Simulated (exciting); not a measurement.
## Al K-edge absorption of AlN, all-electron BSE

Aim: the Al K absorption edge of AlN with the electron–hole interaction treated explicitly, and what each term of the kernel does.

Method: X-ray absorption, core-level Bethe-Salpeter equation, exchange and statically screened direct term, Tamm-Dancoff, all-electron LAPW+lo PBE, in exciting sodium.

## Step 1: Set-up

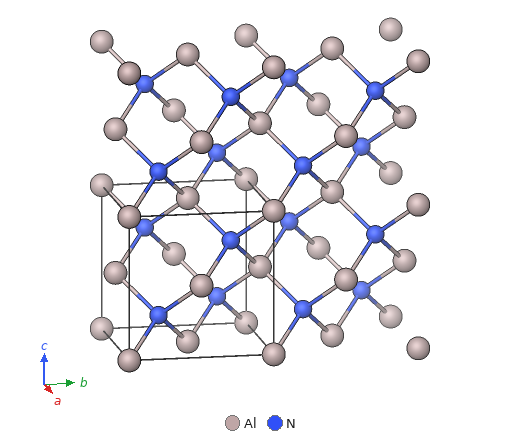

The starting structure, seen slightly off an axis (aluminium light grey, nitrogen blue). 1×2×2 cells are drawn. This picture shows the conventional cell, with its axes. Bonds to atoms that aren't drawn are left out. Some periodic images of atoms are drawn too.

Structure file:

```cif
data_structure
_symmetry_space_group_name_H-M 'F-43m'
_symmetry_Int_Tables_number 216
_cell_length_a 4.3680
_cell_length_b 4.3680
_cell_length_c 4.3680
_cell_angle_alpha 90.000
_cell_angle_beta 90.000
_cell_angle_gamma 90.000
_cell_volume 83.34
loop_
_atom_site_label
_atom_site_type_symbol
_atom_site_symmetry_multiplicity
_atom_site_Wyckoff_symbol
_atom_site_fract_x
_atom_site_fract_y
_atom_site_fract_z
_atom_site_occupancy
Al1 Al 4 a 0.00000 0.00000 0.00000 1
N1 N 4 d 0.25000 0.25000 0.75000 1
```

Differences between curves are given as r.m.s. difference over r.m.s. height.

## Step 2: Ground state

The species files are the program's own, with muffin-tin radii set in the input.

Input file input.xml:

```
<input>
  <title>AlN</title>
  <structure speciespath="." autormt="false" epslat="1.0e-5">
    <crystal>
      <basevect>0.0000000000 4.1271496848 4.1271496848</basevect>
      <basevect>4.1271496848 0.0000000000 4.1271496848</basevect>
      <basevect>4.1271496848 4.1271496848 0.0000000000</basevect>
    </crystal>
    <species speciesfile="Al.xml" rmt="2.010">
      <atom coord="0.0000000000 0.0000000000 0.0000000000"/>
    </species>
    <species speciesfile="N.xml" rmt="1.457">
      <atom coord="0.2500000000 0.2500000000 0.2500000000"/>
    </species>
  </structure>
  <groundstate do="fromscratch" xctype="GGA_PBE" ngridk="6 6 6" rgkmax="7" gmaxvr="14" nempty="8" swidth="0.001" maxscl="100" epsengy="1e-5"/>
</input>
```

Command:

```console
OMP_NUM_THREADS=1 mpirun -n 2 exciting
```

What it wrote:

```text
EXCITING SODIUM started
********************************************************************************
* Ground-state run starting from atomic densities                              *
********************************************************************************
+ Starting initialization                                                      +
 Lattice vectors (cartesian) :
      0.0000000000      4.1271496848      4.1271496848
      4.1271496848      0.0000000000      4.1271496848
      4.1271496848      4.1271496848      0.0000000000
 Reciprocal lattice vectors (cartesian) :
     -0.7612015298      0.7612015298      0.7612015298
      0.7612015298     -0.7612015298      0.7612015298
      0.7612015298      0.7612015298     -0.7612015298
 Unit cell volume                           :     140.5984900258
 Brillouin zone volume                      :       1.7642452163
 Species :    1 (Al)
     parameters loaded from                 :    Al.xml
     name                                   :    aluminium
     nuclear charge                         :     -13.00000000
     electronic charge                      :      13.00000000
     atomic mass                            :   49184.33493000
     muffin-tin radius                      :       2.01000000
     # of radial points in muffin-tin       :     300
     atomic positions (lattice) :
       1 :   0.00000000  0.00000000  0.00000000
 Species :    2 (N)
     parameters loaded from                 :    N.xml
     name                                   :    nitrogen
     nuclear charge                         :      -7.00000000
     electronic charge                      :       7.00000000
     atomic mass                            :   25532.72506000
     muffin-tin radius                      :       1.45700000
     # of radial points in muffin-tin       :     250
     atomic positions (lattice) :
       1 :   0.25000000  0.25000000  0.25000000
 Total number of atoms per unit cell        :       2
 Spin treatment                             :    spin-unpolarised
 Number of Bravais lattice symmetries       :      48
 Number of crystal symmetries               :      24
 k-point grid                               :       6    6    6
 Total number of k-points                   :      22
 k-point set is reduced with crystal symmetries
 R^MT_min * |G+k|_max (rgkmax)              :       7.00000000
 Species with R^MT_min                      :       2 (N)
 Maximum |G+k| for APW functions            :       4.80439259
 Maximum |G| for potential and density      :      14.00000000
 G-vector grid sizes                        :      27    27    27
 Total number of G-vectors                  :    6423
 Maximum angular momentum used for
     APW functions                          :       8
     computing H and O matrix elements      :       8
     potential and density                  :       8
     inner part of muffin-tin               :       2
 Total nuclear charge                       :     -20.00000000
 Total electronic charge                    :      20.00000000
 Total core charge                          :       6.00000000
 Total valence charge                       :      14.00000000
 Number of empty states                     :       8
 Total number of valence states             :      16
 Maximum Hamiltonian size                   :     285
 Maximum number of plane-waves              :     274
 Total number of local-orbitals             :      11
 Exchange-correlation type                  :      20
     Perdew-Burke-Ernzerhof, Phys. Rev. Lett. 77, 3865 (1996)
     Generalised gradient approximation (GGA)
 Smearing scheme                            :    Gaussian
 Smearing width                             :       0.00100000
 Using multisecant Broyden potential mixing
+ Ending initialization                                                        +
********************************************************************************
* Groundstate module started                                                   *
********************************************************************************
 Output level for this task is set to normal
+ Self-consistent loop started                                                 +
 Density and potential initialised from atomic data
+ SCF iteration number :    1                                                  +
 Total energy                               :      -300.14055148
 _______________________________________________________________
 Fermi energy                               :         0.20759990
 Kinetic energy                             :       297.17128957
 Coulomb energy                             :      -571.36969839
 Exchange energy                            :       -25.20336944
 Correlation energy                         :        -0.73877322
 DOS at Fermi energy (states/Ha/cell)       :         0.00000000
 Electron charges :
     core                                   :         6.00000000
     core leakage                           :         0.00135973
     valence                                :        14.00000000
     interstitial                           :         2.85357089
     charge in muffin-tin spheres :
                  atom     1    Al          :        10.89418700
                  atom     2     N          :         6.25224212
     total charge in muffin-tins            :        17.14642911
     total charge                           :        20.00000000
 Estimated fundamental gap                  :         0.22429650
        valence-band maximum at    1      0.0000  0.0000  0.0000
     conduction-band minimum at    1      0.0000  0.0000  0.0000
[... further iterations ...]
| Convergence targets achieved. Performing final SCF iteration                 +
 Total energy                               :      -297.68534311
 _______________________________________________________________
 Fermi energy                               :         0.27426987
 Kinetic energy                             :       298.03998530
 Coulomb energy                             :      -570.09932612
 Exchange energy                            :       -24.87612876
 Correlation energy                         :        -0.74987352
 DOS at Fermi energy (states/Ha/cell)       :         0.00000000
 Electron charges :
     core                                   :         6.00000000
     core leakage                           :         0.00131238
     valence                                :        14.00000000
     interstitial                           :         3.27191730
     charge in muffin-tin spheres :
                  atom     1    Al          :        11.12600884
                  atom     2     N          :         5.60207386
     total charge in muffin-tins            :        16.72808270
     total charge                           :        20.00000000
 Estimated fundamental gap                  :         0.12224299
        valence-band maximum at    1      0.0000  0.0000  0.0000
     conduction-band minimum at   16      0.5000  0.5000  0.0000
+ Self-consistent loop stopped                                                 +
 STATE.OUT is written
********************************************************************************
* Groundstate module stopped                                                   *
********************************************************************************
 Total time spent (seconds)                 :        14.48
| EXCITING SODIUM stopped                                                      =
```

The job ended after 16 s (2 MPI ranks of Arm Neoverse V2, shared host).

The mesh shows a gap of 3.33 eV. Core levels (Dirac, from the valence top):

```
atom  level  energy (eV)
  Al  1s1/2      -1503.1
  Al  2s1/2       -100.4
   N  1s1/2       -373.5
```

## Step 3: A richer basis for the empty states

Each species file gets more local orbitals, built from u and its energy derivative at 0.15 Ha and u at 0.9 Ha.

input.xml is that of step 2.

Input file SPECIES.xml, added lines:

```
<lo l="L">  <!-- L = 0, 1, 2 -->
  <wf matchingOrder="0" trialEnergy="0.1500" searchE="false"/>
  <wf matchingOrder="1" trialEnergy="0.1500" searchE="false"/>
  <wf matchingOrder="0" trialEnergy="0.9000" searchE="false"/>
</lo>
```

Command:

```console
OMP_NUM_THREADS=1 mpirun -n 2 exciting
```

What it wrote:

```text
EXCITING SODIUM started
********************************************************************************
* Ground-state run starting from atomic densities                              *
********************************************************************************
+ Starting initialization                                                      +
[... lattice and species ...]
 Spin treatment                             :    spin-unpolarised
 Number of Bravais lattice symmetries       :      48
[...]
valence-band maximum at    1      0.0000  0.0000  0.0000
     conduction-band minimum at   16      0.5000  0.5000  0.0000
+ Self-consistent loop stopped                                                 +
 STATE.OUT is written
********************************************************************************
* Groundstate module stopped                                                   *
********************************************************************************
 Total time spent (seconds)                 :        13.06
| EXCITING SODIUM stopped                                                      =
[key lines of the parts left out:]
Total energy                               :      -297.68569771
Fermi energy                               :         0.27470141
```

Run time: 15 s. Hardware: 2 MPI ranks.

Against the first ground state the total energy moves by -5 meV an atom and the gap by 0.00 eV.

(Continued in part 2 of 3.)

[Banner, clock and machine lines of the logs are left out without a mark of their own.]

[Logs are printed without paths, hosts, clocks, repeated set-up lines and the standing remarks that a program may print on its own settings, such as how far it seeks lower states.]

[Hosts, paths, dates, database ids (printed as entryN), source tags and the programs' standing remarks are cut or masked in the printed files.]
